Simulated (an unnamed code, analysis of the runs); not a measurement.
# From contact to tunnelling in a linear Y chain, part 3 of 4

Wanted: the passage from contact to tunnelling in a linear Y chain.

unnamed code; DFT PBE, plane waves, PAW; relaxation of a chain's period (the session's first sound run).

So far, conductance of the junction (G₀): step 4 (the open system, stretch of the bond -0.2 Å, k-mesh 1×1×4) 3.90; step 5 (stretch of the bond 0.3 Å) 3.77.

### 6. Conductance and thermopower from T(E)

This step: Landauer integrals over the computed T(E), interpolated linearly between its energies (analysis of the runs above).

Conductance and thermopower are moments of T(E) over the thermal window; sliding the window along E stands for a gate that leaves T(E) rigid.

This step gave:

```yaml
conductance_at_300_k_interpolated_from_t_e: 3.774 G₀
thermopower_at_300_k: -0.1121 μV/K
lorenz_number_over_l0: 0.9942
```

T(E) held rigid; rough near sharp steps of T(E). Table of conductance at 300 K by shift of the leads' level:

```csv
shift of the leads' level (eV),conductance at 300 K (G₀)
-1.50,0.993
-1.25,0.999
-1.00,0.999
-0.75,0.998
-0.50,1.51
-0.25,3.14
0.00,3.77
0.25,3.70
0.50,4.34
0.75,5.30
1.00,5.57
1.25,5.01
1.50,2.81
```

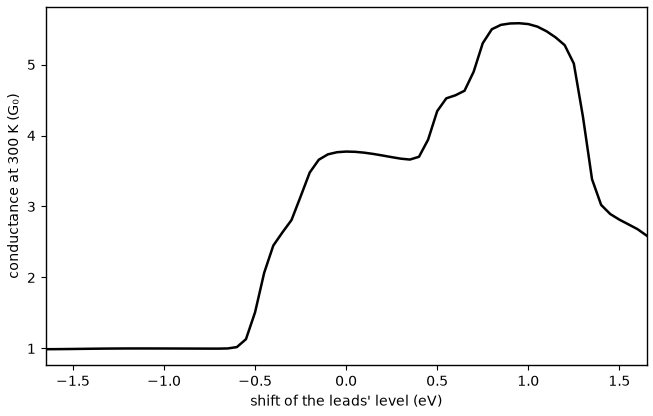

Conductance at 300 K against shift of the leads' level.

T(E) held rigid; rough near sharp steps of T(E). The thermopower at 300 K by shift of the leads' level:

```
shift of the leads' level (eV)  thermopower at 300 K (μV/K)
                         -1.50                       -0.227
                         -1.25                      -0.0912
                         -1.00                       0.0437
                         -0.75                      0.00322
                         -0.50                        -46.7
                         -0.25                        -16.2
                          0.00                       -0.112
                          0.25                        0.867
                          0.50                        -9.87
                          0.75                        -8.23
                          1.00                        0.618
                          1.25                         13.8
                          1.50                         3.90
```

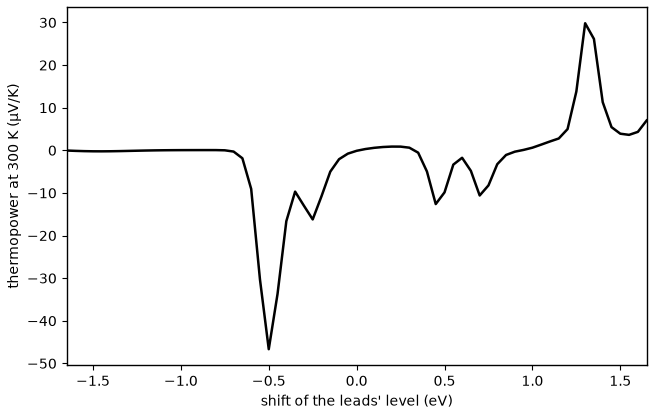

Thermopower at 300 K against shift of the leads' level.

The two levels move by half the bias each and T(E) is held rigid. Current from the zero-bias T(E) against bias:

```
bias (V)  current from the zero-bias T(E) (μA)
   0.000                                     0
   0.100                                  29.2
   0.200                                  58.3
   0.300                                  87.2
   0.400                                   116
   0.500                                   143
   0.600                                   169
   0.700                                   193
   0.800                                   217
   0.900                                   241
   1.000                                   264
   1.100                                   286
   1.200                                   308
   1.300                                   330
   1.400                                   352
   1.500                                   375
   1.600                                   400
   1.700                                   426
   1.800                                   451
   1.900                                   477
   2.000                                   502
```

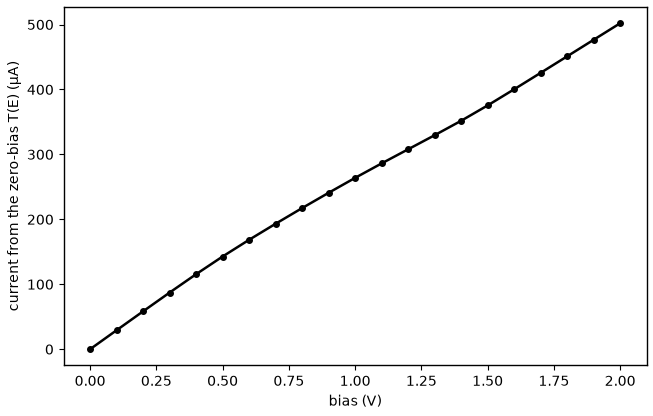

Current from the zero-bias T(E), plotted against bias.

By hand, Mott's formula: S = −(π²k²T/3e) d ln T/dE, and π²k²T/3e = 7.33 μV/K × eV at 300 K. The computed T is 3.77 at -0.075 eV and 3.77 at +0.065 eV, so d ln T/dE ≈ 0.0107 per eV and S ≈ -0.0782 μV/K, against -0.112 from the integrals.

The thermopower is -0.112 μV/K. The Lorenz ratio is 0.99, where the Wiedemann-Franz law gives 1. Moving the level by up to 0.1 eV either way gives -2.1 to 0.59 μV/K.

### 7. The open system, stretch of the bond 0.7 Å, k-mesh 1×1×4

This step: DFT PBE, plane waves, PAW; transmission of a junction in a chain (unnamed code).

The bond is now opened by 0.7 Å, the other bonds kept.

The cell differs from the one that the last finished run ended in (c 36.154 → 36.554 Å).

Contents of input.yaml:

```yaml
crystal:
  lattice:
    - [7.5, 0.0, 0.0]
    - [0.0, 7.5, 0.0]
    - [0.0, 0.0, 36.5542936312]
  atoms:
    - { symbol: "Y", position: [0.5, 0.5, 0.0] }
    - { symbol: "Y", position: [0.5, 0.5, 0.081737534] }
    - { symbol: "Y", position: [0.5, 0.5, 0.163475067] }
    - { symbol: "Y", position: [0.5, 0.5, 0.245212601] }
    - { symbol: "Y", position: [0.5, 0.5, 0.326950134] }
    - { symbol: "Y", position: [0.5, 0.5, 0.408687668] }
    - { symbol: "Y", position: [0.5, 0.5, 0.509574799] }
    - { symbol: "Y", position: [0.5, 0.5, 0.591312332] }
    - { symbol: "Y", position: [0.5, 0.5, 0.673049866] }
    - { symbol: "Y", position: [0.5, 0.5, 0.754787399] }
    - { symbol: "Y", position: [0.5, 0.5, 0.836524933] }
    - { symbol: "Y", position: [0.5, 0.5, 0.918262466] }
kpoints:
  mp_grid: { grid: [1, 1, 4] }
scf:
  occupations: { method: fermi_dirac, width: 0.05 }
hamiltonian:
  xc: pbe
output:
  transmission:
    e_range: [-2, 2]
    de: 0.035
    kmesh: [1, 1]
    reduced_basis: true
    leads: [[11, 0]]
  dos: { projected: true, e_range: [-4, 3] }
  write_potential: true
  write_density: true
  volumetric_format: npy
```

The run is started by

```
$ dft run input.yaml --threads 4 --pin off --max-ram 8192MiB --backend cpu --events-out ev --progress --plain --runs-dir out
```

Numbers of over 12 decimals in the logs are rounded to 6 here.

The program printed:

```text
[...]
Crystal: 12 atoms, lattice volume = 2056.179 Å³
Basis set: ecut = 420 eV, 40179 PW (Γ)
Bands: 80, of which v1, the nominal top of the filled ones, is band 66 counted from 1 (65 counted from 0)
Symmetry: 16 space group operations
[...]
k-points: 3 of 4
[...]
basis      : 497 plane waves across, 46 finite elements along
  points     : 1, standing for a mesh of 1 x 1
[...]
filled         : 13.9 meV over the level at which it is neutral
    channels       : 4.000000e0 a spin
[...]
junction   : crystal 0 to crystal 0, -1.49 to 32.07 Å
    transmission   : 2.973469e0 a spin
[...]
conductance    : 4.0703e14 S/m² at 300 K (4.0687e14 on every other energy)
[...]
resistance     : 6.4188e-4 Ω µm² beyond half of each lead's own
[key lines of the parts left out:]
SCF converged after 10 iterations
Free energy (F): -46150.222617 eV
Fermi energy:    -0.429871 eV
```

Wall time 63 s (4 threads of Intel Xeon Platinum 8259CL at 2.50GHz (Skylake/Cascade Lake), shared host); peak memory 2.9 GiB.

The conductance is 2.95 G₀, with 4 channels a spin open in the lead. The conductance is 0.78 times that of the last run that gave one. The lead's Hamiltonian steps by 21.0 meV, which the program lets pass, though it counts in the error estimate.

### 8. Transmission between the leads, stretch of the bond 1.2 Å, k-mesh 1×1×4

The bond is now opened by 1.2 Å, the other bonds kept.

The cell differs from the one that the last finished run ended in (c 36.554 → 37.054 Å).

input.yaml, the sections that differ from step 7:

```yaml
crystal:
  lattice:
    - [7.5, 0.0, 0.0]
    - [0.0, 7.5, 0.0]
    - [0.0, 0.0, 37.0542936312]
  atoms:
    - { symbol: "Y", position: [0.5, 0.5, 0.0] }
    - { symbol: "Y", position: [0.5, 0.5, 0.080634591] }
    - { symbol: "Y", position: [0.5, 0.5, 0.161269182] }
    - { symbol: "Y", position: [0.5, 0.5, 0.241903772] }
    - { symbol: "Y", position: [0.5, 0.5, 0.322538363] }
    - { symbol: "Y", position: [0.5, 0.5, 0.403172954] }
    - { symbol: "Y", position: [0.5, 0.5, 0.516192455] }
    - { symbol: "Y", position: [0.5, 0.5, 0.596827046] }
    - { symbol: "Y", position: [0.5, 0.5, 0.677461637] }
    - { symbol: "Y", position: [0.5, 0.5, 0.758096228] }
    - { symbol: "Y", position: [0.5, 0.5, 0.838730818] }
    - { symbol: "Y", position: [0.5, 0.5, 0.919365409] }
# kpoints, scf, hamiltonian, output: as in step 7
```

The program printed:

```text
[...]
Crystal: 12 atoms, lattice volume = 2084.304 Å³
Basis set: ecut = 420 eV, 40755 PW (Γ)
Bands: 80, of which v1, the nominal top of the filled ones, is band 66 counted from 1 (65 counted from 0)
Symmetry: 16 space group operations
[...]
k-points: 3 of 4
[...]
basis      : 497 plane waves across, 46 finite elements along
  points     : 1, standing for a mesh of 1 x 1
[...]
filled         : 17.1 meV over the level at which it is neutral
    channels       : 4.000000e0 a spin
[...]
junction   : crystal 0 to crystal 0, -1.49 to 32.57 Å
    transmission   : 1.873476e0 a spin
[...]
conductance    : 2.5561e14 S/m² at 300 K (2.5546e14 on every other energy)
[...]
resistance     : 2.0973e-3 Ω µm² beyond half of each lead's own
[key lines of the parts left out:]
SCF converged after 11 iterations
Free energy (F): -46149.991131 eV
Fermi energy:    -0.464086 eV
```

Run time: 62 s. Hardware: 4 threads; peak memory 2.9 GiB.

The conductance is 1.86 G₀, with 4 channels a spin open in the lead. The conductance is 0.63 times that of the last run that gave one. The lead's Hamiltonian steps by 27.4 meV, which the program calls too much for a lead.

### 9. The open system, stretch of the bond 1.8 Å, k-mesh 1×1×4

The bond is now opened by 1.8 Å, the other bonds kept.

The cell differs from the one that the last finished run ended in (c 37.054 → 37.654 Å).

Contents of input.yaml:

```yaml
crystal:
  lattice:
    - [7.5, 0.0, 0.0]
    - [0.0, 7.5, 0.0]
    - [0.0, 0.0, 37.6542936312]
  atoms:
    - { symbol: "Y", position: [0.5, 0.5, 0.0] }
    - { symbol: "Y", position: [0.5, 0.5, 0.079349724] }
    - { symbol: "Y", position: [0.5, 0.5, 0.158699448] }
    - { symbol: "Y", position: [0.5, 0.5, 0.238049172] }
    - { symbol: "Y", position: [0.5, 0.5, 0.317398896] }
    - { symbol: "Y", position: [0.5, 0.5, 0.396748619] }
    - { symbol: "Y", position: [0.5, 0.5, 0.523901657] }
    - { symbol: "Y", position: [0.5, 0.5, 0.603251381] }
    - { symbol: "Y", position: [0.5, 0.5, 0.682601104] }
    - { symbol: "Y", position: [0.5, 0.5, 0.761950828] }
    - { symbol: "Y", position: [0.5, 0.5, 0.841300552] }
    - { symbol: "Y", position: [0.5, 0.5, 0.920650276] }
kpoints:
  mp_grid: { grid: [1, 1, 4] }
scf:
  occupations: { method: fermi_dirac, width: 0.05 }
hamiltonian:
  xc: pbe
output:
  transmission:
    e_range: [-2, 2]
    de: 0.035
    kmesh: [1, 1]
    reduced_basis: true
    leads: [[11, 0]]
  dos: { projected: true, e_range: [-4, 3] }
  write_potential: true
  write_density: true
  volumetric_format: npy
  elf: true
```

The program printed:

```text
[...]
Crystal: 12 atoms, lattice volume = 2118.054 Å³
Basis set: ecut = 420 eV, 41485 PW (Γ)
Bands: 80, of which v1, the nominal top of the filled ones, is band 66 counted from 1 (65 counted from 0)
Symmetry: 16 space group operations
[...]
k-points: 3 of 4
[...]
basis      : 497 plane waves across, 47 finite elements along
  points     : 1, standing for a mesh of 1 x 1
[...]
filled         : 19.5 meV over the level at which it is neutral
    channels       : 4.000000e0 a spin
[...]
junction   : crystal 0 to crystal 0, -1.49 to 33.17 Å
    transmission   : 1.058324e0 a spin
[...]
conductance    : 1.4530e14 S/m² at 300 K (1.4530e14 on every other energy)
[...]
resistance     : 5.0674e-3 Ω µm² beyond half of each lead's own
[key lines of the parts left out:]
SCF converged after 12 iterations
Free energy (F): -46149.756782 eV
Fermi energy:    -0.503546 eV
```

Run time: 64 s. Hardware: 4 threads; peak memory 2.9 GiB.

The conductance is 1.05 G₀, with 4 channels a spin open in the lead. The conductance is 0.57 times that of the last run that gave one. The lead's Hamiltonian steps by 30.8 meV, which the program calls too much for a lead. The largest term of the program's error estimate is 5 %.

### 10. Landauer integrals

This step: Landauer integrals over the computed T(E), interpolated linearly between its energies (analysis of the runs above).

This step gave:

```
conductance at 300 K, interpolated from T(E) : 1.054 G₀
thermopower at 300 K                         : -6.248 μV/K
Lorenz number over L0                        : 0.9775
```

T(E) held rigid; rough near sharp steps of T(E). The conductance at 300 K by shift of the leads' level:

```csv
shift of the leads' level (eV),conductance at 300 K (G₀)
-1.6,0.708
-1.4,0.698
-1.2,0.635
-1.0,0.613
-0.8,0.624
-0.6,0.635
-0.4,0.679
-0.2,0.782
0.0,1.05
0.2,1.15
0.4,1.24
0.6,1.49
0.8,1.26
1.0,1.19
1.2,1.12
1.4,1.03
1.6,1.02
```

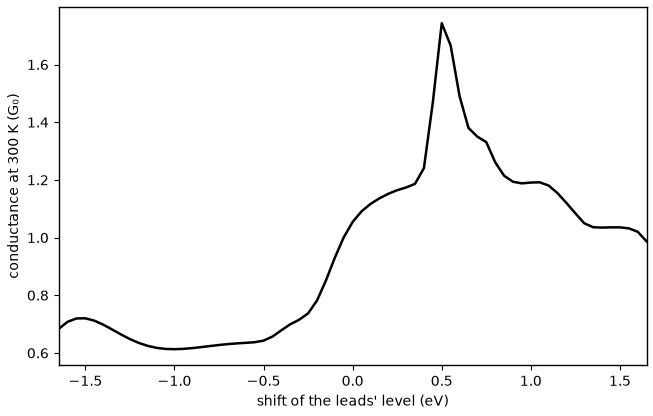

Conductance at 300 K against shift of the leads' level.

T(E) held rigid; rough near sharp steps of T(E). Thermopower at 300 K against shift of the leads' level:

| shift of the leads' level (eV) | thermopower at 300 K (μV/K) |
| --- | --- |
| -1.50 | 0.772 |
| -1.25 | 3.32 |
| -1.00 | -0.0225 |
| -0.75 | -0.780 |
| -0.50 | -2.17 |
| -0.25 | -6.55 |
| 0.00 | -6.25 |
| 0.25 | -1.44 |
| 0.50 | -7.98 |
| 0.75 | 5.55 |
| 1.00 | -0.234 |
| 1.25 | 4.83 |
| 1.50 | 0.271 |

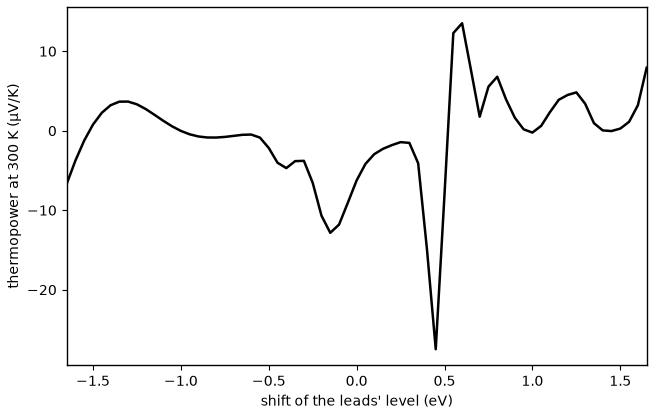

Thermopower at 300 K, plotted against shift of the leads' level.

The two levels move by half the bias each and T(E) is held rigid. Table of current from the zero-bias T(E) by bias:

| bias (V) | current from the zero-bias T(E) (μA) |
| --- | --- |
| 0.000 | 0 |
| 0.100 | 8.15 |
| 0.200 | 16.2 |
| 0.300 | 24.0 |
| 0.400 | 31.6 |
| 0.500 | 39.0 |
| 0.600 | 46.3 |
| 0.700 | 53.6 |
| 0.800 | 61.0 |
| 0.900 | 68.7 |
| 1.000 | 77.6 |
| 1.100 | 86.7 |
| 1.200 | 95.3 |
| 1.300 | 103 |
| 1.400 | 111 |
| 1.500 | 119 |
| 1.600 | 126 |
| 1.700 | 133 |
| 1.800 | 140 |
| 1.900 | 147 |
| 2.000 | 154 |

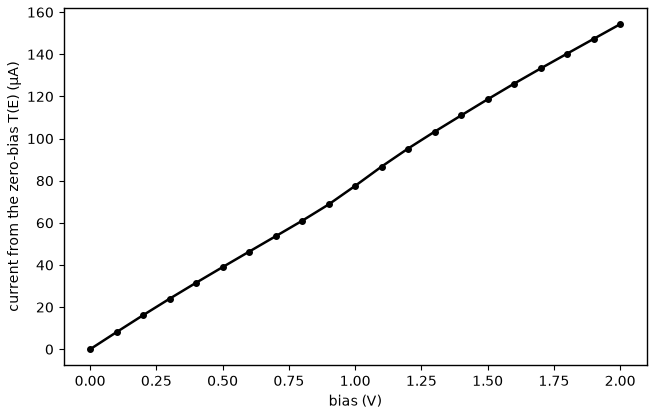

Current from the zero-bias T(E) against bias.

The thermopower is -6.25 μV/K. The Lorenz ratio is 0.98, where the Wiedemann-Franz law gives 1. Moving the level by up to 0.1 eV either way gives -12 to -3.0 μV/K.

### 11. The open system, stretch of the bond 2.5 Å, k-mesh 1×1×4

This step: DFT PBE, plane waves, PAW; transmission of a junction in a chain (unnamed code).

The bond is now opened by 2.5 Å, the other bonds kept.

The cell differs from the one that the last finished run ended in (c 37.654 → 38.354 Å).

Contents of input.yaml:

```yaml
crystal:
  lattice:
    - [7.5, 0.0, 0.0]
    - [0.0, 7.5, 0.0]
    - [0.0, 0.0, 38.3542936312]
  atoms:
    - { symbol: "Y", position: [0.5, 0.5, 0.0] }
    - { symbol: "Y", position: [0.5, 0.5, 0.077901521] }
    - { symbol: "Y", position: [0.5, 0.5, 0.155803042] }
    - { symbol: "Y", position: [0.5, 0.5, 0.233704562] }
    - { symbol: "Y", position: [0.5, 0.5, 0.311606083] }
    - { symbol: "Y", position: [0.5, 0.5, 0.389507604] }
    - { symbol: "Y", position: [0.5, 0.5, 0.532590875] }
    - { symbol: "Y", position: [0.5, 0.5, 0.610492396] }
    - { symbol: "Y", position: [0.5, 0.5, 0.688393917] }
    - { symbol: "Y", position: [0.5, 0.5, 0.766295438] }
    - { symbol: "Y", position: [0.5, 0.5, 0.844196958] }
    - { symbol: "Y", position: [0.5, 0.5, 0.922098479] }
kpoints:
  mp_grid: { grid: [1, 1, 4] }
scf:
  occupations: { method: fermi_dirac, width: 0.05 }
hamiltonian:
  xc: pbe
output:
  transmission:
    e_range: [-2, 2]
    de: 0.035
    kmesh: [1, 1]
    reduced_basis: true
    leads: [[11, 0]]
  dos: { projected: true, e_range: [-4, 3] }
  write_potential: true
  write_density: true
  volumetric_format: npy
```

The program printed:

```text
[...]
Crystal: 12 atoms, lattice volume = 2157.429 Å³
Basis set: ecut = 420 eV, 42217 PW (Γ)
Bands: 80, of which v1, the nominal top of the filled ones, is band 66 counted from 1 (65 counted from 0)
Symmetry: 16 space group operations
[...]
k-points: 3 of 4
[...]
basis      : 497 plane waves across, 48 finite elements along
  points     : 1, standing for a mesh of 1 x 1
[...]
filled         : 20.9 meV over the level at which it is neutral
    channels       : 4.000000e0 a spin
[...]
junction   : crystal 0 to crystal 0, -1.49 to 33.87 Å
    transmission   : 5.253514e-1 a spin
[...]
conductance    : 7.2967e13 S/m² at 300 K (7.3037e13 on every other energy)
[...]
resistance     : 1.1890e-2 Ω µm² beyond half of each lead's own
[key lines of the parts left out:]
SCF converged after 11 iterations
Free energy (F): -46149.579979 eV
Fermi energy:    -0.544321 eV
```

Run time: 76 s. Hardware: 4 threads; peak memory 3 GiB; 4.5 min of CPU time.

The conductance is 0.530 G₀, with 4 channels a spin open in the lead. The conductance is 0.50 times that of the last run that gave one. The lead's Hamiltonian steps by 33.0 meV, which the program calls too much for a lead. The largest term of the program's error estimate is 11 %.

### 12. Transmission between the leads, stretch of the bond 3.3 Å, k-mesh 1×1×4

The bond is now opened by 3.3 Å, the other bonds kept.

The cell differs from the one that the last finished run ended in (c 38.354 → 39.154 Å).

input.yaml, the sections that differ from step 11:

```yaml
crystal:
  lattice:
    - [7.5, 0.0, 0.0]
    - [0.0, 7.5, 0.0]
    - [0.0, 0.0, 39.1542936312]
  atoms:
    - { symbol: "Y", position: [0.5, 0.5, 0.0] }
    - { symbol: "Y", position: [0.5, 0.5, 0.076309838] }
    - { symbol: "Y", position: [0.5, 0.5, 0.152619676] }
    - { symbol: "Y", position: [0.5, 0.5, 0.228929514] }
    - { symbol: "Y", position: [0.5, 0.5, 0.305239352] }
    - { symbol: "Y", position: [0.5, 0.5, 0.38154919] }
    - { symbol: "Y", position: [0.5, 0.5, 0.542140972] }
    - { symbol: "Y", position: [0.5, 0.5, 0.61845081] }
    - { symbol: "Y", position: [0.5, 0.5, 0.694760648] }
    - { symbol: "Y", position: [0.5, 0.5, 0.771070486] }
    - { symbol: "Y", position: [0.5, 0.5, 0.847380324] }
    - { symbol: "Y", position: [0.5, 0.5, 0.923690162] }
# kpoints, scf, hamiltonian, output: as in step 11
```

The program printed:

```text
[...]
Crystal: 12 atoms, lattice volume = 2202.429 Å³
Basis set: ecut = 420 eV, 43171 PW (Γ)
Bands: 80, of which v1, the nominal top of the filled ones, is band 66 counted from 1 (65 counted from 0)
Symmetry: 16 space group operations
[...]
k-points: 3 of 4
[...]
basis      : 497 plane waves across, 49 finite elements along
  points     : 1, standing for a mesh of 1 x 1
[...]
filled         : 21.2 meV over the level at which it is neutral
    channels       : 4.000000e0 a spin
[...]
junction   : crystal 0 to crystal 0, -1.49 to 34.67 Å
    transmission   : 1.911808e-1 a spin
[...]
conductance    : 2.6799e13 S/m² at 300 K (2.6844e13 on every other energy)
[...]
resistance     : 3.5500e-2 Ω µm² beyond half of each lead's own
[key lines of the parts left out:]
SCF converged after 11 iterations
Free energy (F): -46149.483905 eV
Fermi energy:    -0.586294 eV
```

Wall time 73 s (4 threads); peak memory 3.1 GiB.

The conductance is 0.195 G₀, with 4 channels a spin open in the lead. The conductance is 0.37 times that of the last run that gave one. The lead's Hamiltonian steps by 34.1 meV, which the program calls too much for a lead. The largest term of the program's error estimate is 15 %.

### 13. Transmission between the leads, stretch of the bond 4.2 Å, k-mesh 1×1×3

The bond is now opened by 4.2 Å, the other bonds kept.

The cell differs from the one that the last finished run ended in (c 39.154 → 40.054 Å).

input.yaml, the sections that differ from step 12:

```yaml
crystal:
  lattice:
    - [7.5, 0.0, 0.0]
    - [0.0, 7.5, 0.0]
    - [0.0, 0.0, 40.0542936312]
  atoms:
    - { symbol: "Y", position: [0.5, 0.5, 0.0] }
    - { symbol: "Y", position: [0.5, 0.5, 0.074595194] }
    - { symbol: "Y", position: [0.5, 0.5, 0.149190388] }
    - { symbol: "Y", position: [0.5, 0.5, 0.223785582] }
    - { symbol: "Y", position: [0.5, 0.5, 0.298380776] }
    - { symbol: "Y", position: [0.5, 0.5, 0.37297597] }
    - { symbol: "Y", position: [0.5, 0.5, 0.552428836] }
    - { symbol: "Y", position: [0.5, 0.5, 0.62702403] }
    - { symbol: "Y", position: [0.5, 0.5, 0.701619224] }
    - { symbol: "Y", position: [0.5, 0.5, 0.776214418] }
    - { symbol: "Y", position: [0.5, 0.5, 0.850809612] }
    - { symbol: "Y", position: [0.5, 0.5, 0.925404806] }
kpoints:
  mp_grid: { grid: [1, 1, 3] }
# scf, hamiltonian, output: as in step 12
```

The program printed:

```text
[...]
Crystal: 12 atoms, lattice volume = 2253.054 Å³
Basis set: ecut = 420 eV, 44101 PW (Γ)
Bands: 80, of which v1, the nominal top of the filled ones, is band 66 counted from 1 (65 counted from 0)
Symmetry: 16 space group operations
[...]
k-points: 2 of 3
[...]
basis      : 497 plane waves across, 50 finite elements along
  points     : 1, standing for a mesh of 1 x 1
[...]
filled         : 21.0 meV over the level at which it is neutral
    channels       : 4.000000e0 a spin
[...]
junction   : crystal 0 to crystal 0, -1.49 to 35.57 Å
    transmission   : 4.955633e-2 a spin
[...]
conductance    : 6.9815e12 S/m² at 300 K (6.9958e12 on every other energy)
[...]
resistance     : 1.4142e-1 Ω µm² beyond half of each lead's own
[key lines of the parts left out:]
SCF converged after 12 iterations
Free energy (F): -46149.447547 eV
Fermi energy:    -0.633134 eV
```

It took 68 s on 4 threads; peak memory 2.4 GiB; 4 min of CPU time.

The conductance is 0.0507 G₀, with 4 channels a spin open in the lead. The conductance is 0.26 times that of the last run that gave one. The lead's Hamiltonian steps by 34.4 meV, which the program calls too much for a lead. The largest term of the program's error estimate is 17 %.

[end of part 3 of 4]

[Logs are printed without paths, hosts, clocks, repeated set-up lines and the standing remarks that a program may print on its own settings, such as how far it seeks lower states.]

[Hosts, paths, dates, database ids (printed as entryN), source tags and the programs' standing remarks are cut or masked in the printed files.]
